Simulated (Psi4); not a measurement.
CH$_{2}$Br$_{2}$ (charge +1): single-point calculation (part 1 of 2)

System: CH$_{2}$Br$_{2}$, charge +1, multiplicity 2.
Method: OMP2/def2-SVPD, UHF (Psi4 1.11).

The geometry is that of the parent species in another charge or spin state. The geometry comes from this level: PBE0-D4/def2-TZVP.

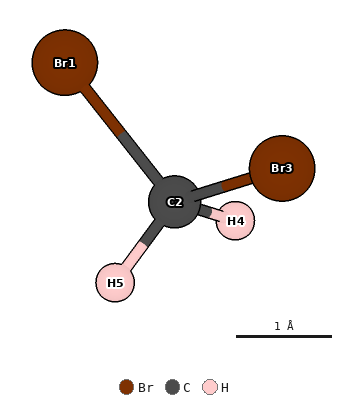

Figure 1. The structure as given in the input (ball-and-stick view, seen at a tilt; atoms are numbered from 1 in the order of the input).

### Results in brief

| quantity | value |
| --- | --- |
| outcome | converged |
| total energy | −5183.442334 hartree |
| SCF energy | −5182.805808 hartree |
| MP2 energy | −5183.432960 hartree |
| correlation energy | −0.636525 hartree |
| basis functions | 118 |
| ⟨S²⟩ | 0.763 |
| hardware | 1 thread of Intel Xeon (Granite Rapids), 32 GiB of memory available, shared host |
| wall time | 3.9 min |
| peak memory | 0.57 GiB |

### Input file (ch2br2.inp)
```
memory 2200 mb

molecule geom {
  1 2
  Br
  C 1 R2
  Br 2 R3 1 A3
  H 2 R4 3 A4 1 D4
  H 2 R5 4 A5 3 D5

  R2 = 1.922175
  R3 = 1.922092
  A3 = 113.76819
  R4 = 1.083829
  A4 = 107.77884
  D4 = 119.4386
  R5 = 1.083826
  A5 = 112.05163
  D5 = -118.41518
  symmetry c1
}

set basis def2-SVPD
set reference uhf
set puream true
set e_convergence 1e-09
set d_convergence 1e-08
set scf_type pk
set num_frozen_docc 19
set maxiter 100

e, wfn = energy("omp2", return_wfn=True)
print_variables()
```

Run as:
```bash
psi4 ch2br2.inp ch2br2.out -n 1
```

### Output
```
Psi4 1.11 release

   => Loading Basis Set <=

    Name: DEF2-SVPD
    Role: ORBITAL
    Keyword: BASIS

         ---------------------------------------------------------
                                   SCF
                              UHF Reference
                        1 Threads,   2098 MiB Core
         ---------------------------------------------------------

  ==> Geometry <==

    Molecular point group: c1
    Full point group: C1

    Geometry (in Angstrom), charge = 1, multiplicity = 2:

       Center              X                  Y                   Z               Mass
    ------------   -----------------  -----------------  -----------------  -----------------
         BR           0.000000040357     0.801851696486    -1.399098345922    78.918337600000
         C            0.000000040357     0.801851696486     0.523076654078    12.000000000000
         BR           0.000000040357    -0.957215323541     1.297751344203    78.918337600000
         H           -0.898810097181     1.309164107265     0.853923681828     1.007825032230
         H            0.898803296360     1.309166186621     0.853929360540     1.007825032230

  Running in c1 symmetry.

  Rotational constants: A =      0.89149  B =      0.04104  C =      0.03954 [cm^-1]
  Rotational constants: A =  26726.26739  B =   1230.48893  C =   1185.31529 [MHz]
  Nuclear repulsion =  353.005302791344604

  Charge       = 1
  Multiplicity = 2
  Electrons    = 77
  Nalpha       = 39
  Nbeta        = 38

  ==> Algorithm <==

  SCF Algorithm Type is PK.
  DIIS enabled.
  MOM disabled.
  Fractional occupation disabled.
  Guess Type is SAD.
  Energy threshold   = 1.00e-09
  Density threshold  = 1.00e-08
  Integral threshold = 1.00e-12

  ==> Primary Basis <==

  Basis Set: DEF2-SVPD
    Blend: DEF2-SVPD
    Number of shells: 46
    Number of basis functions: 118
    Number of Cartesian functions: 128
    Spherical Harmonics?: true
    Max angular momentum: 2

  ==> Integral Setup <==

  Using in-core PK algorithm.
   Calculation information:
      Number of atoms:                   5
      Number of AO shells:              46
      Number of primitives:             92
      Number of atomic orbitals:       128
      Number of basis functions:       118

      Integral cutoff                 1.00e-12
      Number of threads:                 1

  Performing in-core PK
  Using 49301462 doubles for integral storage.
  We computed 527711 shell quartets total.
  Whereas there are 584821 unique shell quartets.

  ==> DiskJK: Disk-Based J/K Matrices <==

    J tasked:                  Yes
    K tasked:                  Yes
    wK tasked:                  No
    Memory [MiB]:             1573
    Schwarz Cutoff:          1E-12

  Minimum eigenvalue in the overlap matrix is 4.9596881872E-04.
  Reciprocal condition number of the overlap matrix is 6.4324377865E-05.
    Using symmetric orthogonalization.

  ==> Pre-Iterations <==

  SCF Guess: Superposition of Atomic Densities via on-the-fly atomic UHF (no occupation information).

   -------------------------
    Irrep   Nso     Nmo
   -------------------------
     A        118     118
   -------------------------
    Total     118     118
   -------------------------

  ==> Iterations <==

                        Total Energy        Delta E     RMS |[F,P]|

   @UHF iter SAD: -5179.59210258172061   -5.17959e+03   0.00000e+00
   @UHF iter   1: -5182.42897494748559   -2.83687e+00   1.24417e-02 DIIS/ADIIS
   @UHF iter   2: -5182.66912468221835   -2.40150e-01   6.80478e-03 DIIS/ADIIS
   @UHF iter   3: -5182.79977984585366   -1.30655e-01   6.63073e-04 DIIS/ADIIS
   @UHF iter   4: -5182.80428227325865   -4.50243e-03   2.51362e-04 DIIS/ADIIS
   @UHF iter   5: -5182.80548147629906   -1.19920e-03   8.18517e-05 DIIS
   @UHF iter   6: -5182.80576153324000   -2.80057e-04   3.17552e-05 DIIS
   @UHF iter   7: -5182.80580108619324   -3.95530e-05   1.23791e-05 DIIS
   @UHF iter   8: -5182.80580645524878   -5.36906e-06   5.17738e-06 DIIS
   @UHF iter   9: -5182.80580747497424   -1.01973e-06   3.08666e-06 DIIS
   @UHF iter  10: -5182.80580801425276   -5.39279e-07   1.78217e-06 DIIS
   @UHF iter  11: -5182.80580828871916   -2.74466e-07   1.42286e-06 DIIS
   @UHF iter  12: -5182.80580834793273   -5.92136e-08   1.60433e-06 DIIS
   @UHF iter  13: -5182.80580818756425    1.60368e-07   9.12267e-07 DIIS
   @UHF iter  14: -5182.80580815630219    3.12621e-08   3.22922e-07 DIIS
   @UHF iter  15: -5182.80580815931262   -3.01043e-09   1.45843e-07 DIIS
   @UHF iter  16: -5182.80580815943449   -1.21872e-10   5.38120e-08 DIIS
   @UHF iter  17: -5182.80580815948997   -5.54792e-11   1.53518e-08 DIIS
   @UHF iter  18: -5182.80580815949452   -4.54747e-12   7.02332e-09 DIIS
  Energy and wave function converged.

  ==> Post-Iterations <==

   @Spin Contamination Metric:   1.274796720E-02
   @S^2 Expected:                7.500000000E-01
   @S^2 Observed:                7.627479672E-01
   @S   Expected:                5.000000000E-01
   @S   Observed:                5.000000000E-01

    Orbital Energies [Eh]
    ---------------------

    Alpha Occupied:

       1A   -490.260381     2A   -490.260356     3A    -65.425995
       4A    -65.425975     5A    -58.799554     6A    -58.799534
       7A    -58.797480     8A    -58.797458     9A    -58.795596
      10A    -58.795577    11A    -11.596066    12A    -10.118021
      13A    -10.118001    14A     -7.733717    15A     -7.733696
      16A     -7.731026    17A     -7.731006    18A     -7.721057
      19A     -7.721038    20A     -3.476091    21A     -3.476065
      22A     -3.475176    23A     -3.475156    24A     -3.466586
      25A     -3.466564    26A     -3.464168    27A     -3.464147
      28A     -3.462077    29A     -3.462057    30A     -1.373663
      31A     -1.284107    32A     -1.120648    33A     -0.908338
      34A     -0.821088    35A     -0.786954    36A     -0.708802
      37A     -0.689454    38A     -0.676909    39A     -0.654174

    Alpha Virtual:

      40A     -0.128754    41A     -0.079408    42A     -0.068963
      43A     -0.048236    44A     -0.039663    45A     -0.029899
      46A     -0.010848    47A     -0.007558    48A     -0.006332
      49A      0.008926    50A      0.039451    51A      0.041349
      52A      0.050206    53A      0.068139    54A      0.070888
      55A      0.108306    56A      0.108983    57A      0.109014
      58A      0.141946    59A      0.166292    60A      0.176299
      61A      0.216786    62A      0.238163    63A      0.244189
      64A      0.250226    65A      0.261509    66A      0.275947
      67A      0.284342    68A      0.296932    69A      0.315569
      70A      0.334346    71A      0.337926    72A      0.365553
      73A      0.367623    74A      0.545614    75A      0.576300
      76A      0.622350    77A      0.641403    78A      0.672596
      79A      0.675013    80A      0.688009    81A      0.703470
      82A      0.704910    83A      0.752172    84A      0.791670
      85A      0.811633    86A      0.813606    87A      0.842054
      88A      0.846966    89A      0.942782    90A      0.948233
      91A      0.955907    92A      0.979828    93A      1.021006
      94A      1.062009    95A      1.167621    96A      1.169394
      97A      1.271332    98A      1.577986    99A      1.618137
     100A      1.768712   101A      2.009029   102A      2.071515
     103A      2.082519   104A      2.218440   105A      2.300127
     106A      2.466154   107A      2.951978   108A      3.107741
     109A      3.764665   110A      3.768044   111A      3.771302
     112A      3.774246   113A      3.823015   114A      3.864172
     115A      3.917283   116A      3.964968   117A      4.080726
     118A      4.122882

    Beta Occupied:

       1A   -490.257867     2A   -490.257842     3A    -65.424694
       4A    -65.424674     5A    -58.796630     6A    -58.796608
       7A    -58.794882     8A    -58.794862     9A    -58.793330
      10A    -58.793311    11A    -11.596825    12A    -10.113303
      13A    -10.113280    14A     -7.729283    15A     -7.729263
      16A     -7.719616    17A     -7.719596    18A     -7.718270
      19A     -7.718250    20A     -3.472623    21A     -3.472603
      22A     -3.470738    23A     -3.470671    24A     -3.466036
      25A     -3.466015    26A     -3.459738    27A     -3.459682
      28A     -3.459193    29A     -3.459157    30A     -1.345930
      31A     -1.236255    32A     -1.084376    33A     -0.870272
      34A     -0.812017    35A     -0.778598    36A     -0.664040
      37A     -0.642082    38A     -0.550950

    Beta Virtual:

      39A     -0.373094    40A     -0.122895    41A     -0.074997
      42A     -0.067609    43A     -0.044558    44A     -0.038701
      45A     -0.028064    46A     -0.008856    47A     -0.006111
      48A     -0.001611    49A      0.019922    50A      0.043931
      51A      0.044335    52A      0.053700    53A      0.075162
      54A      0.081142    55A      0.111573    56A      0.113461
      57A      0.121946    58A      0.147254    59A      0.178089
      60A      0.180327    61A      0.218840    62A      0.239603
      63A      0.247259    64A      0.251461    65A      0.263692
      66A      0.281727    67A      0.288086    68A      0.299122
      69A      0.324217    70A      0.338820    71A      0.349273
      72A      0.366531    73A      0.367958    74A      0.555140
      75A      0.583966    76A      0.646438    77A      0.649717
      78A      0.686922    79A      0.705202    80A      0.715814
      81A      0.721444    82A      0.723329    83A      0.780346
      84A      0.804815    85A      0.820056    86A      0.834117
      87A      0.849075    88A      0.851395    89A      0.948290
      90A      0.968149    91A      0.976892    92A      0.985176
      93A      1.023366    94A      1.075992    95A      1.171308
      96A      1.175327    97A      1.276751    98A      1.584929
      99A      1.621205   100A      1.777818   101A      2.014364
     102A      2.078008   103A      2.086752   104A      2.217400
     105A      2.303255   106A      2.468710   107A      2.956932
     108A      3.112970   109A      3.776709   110A      3.780700
     111A      3.783971   112A      3.786208   113A      3.825893
     114A      3.876328   115A      3.928918   116A      3.967175
     117A      4.085340   118A      4.128281

    Final Occupation by Irrep:
              A
    DOCC [    38 ]
    SOCC [     1 ]
    NA   [    39 ]
    NB   [    38 ]

  @UHF Final Energy: -5182.80580815949452

   => Energetics <=

    Nuclear Repulsion Energy =            353.0053027913446044
    One-Electron Energy =               -7900.6151042647597933
    Two-Electron Energy =                2364.8039933139207278
    Total Energy =                      -5182.8058081594945179

  UHF NO Occupations:
  HONO-2 :   37  A 1.9990656
  HONO-1 :   38  A 1.9966145
  HONO-0 :   39  A 1.0000000
  LUNO+0 :   40  A 0.0033855
  LUNO+1 :   41  A 0.0009344
  LUNO+2 :   42  A 0.0007729
  LUNO+3 :   43  A 0.0005780

Computation Completed

Properties will be evaluated at   0.000000,   0.000000,   0.000000 [a0]

Properties computed using the SCF density matrix

 Multipole Moments:

 ------------------------------------------------------------------------------------
     Multipole            Electronic (a.u.)      Nuclear  (a.u.)        Total (a.u.)
 ------------------------------------------------------------------------------------

 L = 1.  Multiply by 2.5417464519 to convert [e a0] to [Debye]
 Dipole X            :          0.0000056           -0.0000071           -0.0000014
 Dipole Y            :         -3.0839223            3.7637931            0.6798708
 Dipole Z            :         -2.0113590            2.4550715            0.4437126
 Magnitude           :                                                    0.8118529

 ------------------------------------------------------------------------------------

	total time  =          5 seconds =       0.08 minutes
  Constructing Basis Sets for DFOCC...

   => Loading Basis Set <=

    Name: (DEF2-SVPD AUX)
    Role: JKFIT
    Keyword: DF_BASIS_SCF

   => Loading Basis Set <=

    Name: (DEF2-SVPD AUX)
    Role: RIFIT
    Keyword: DF_BASIS_CC
```
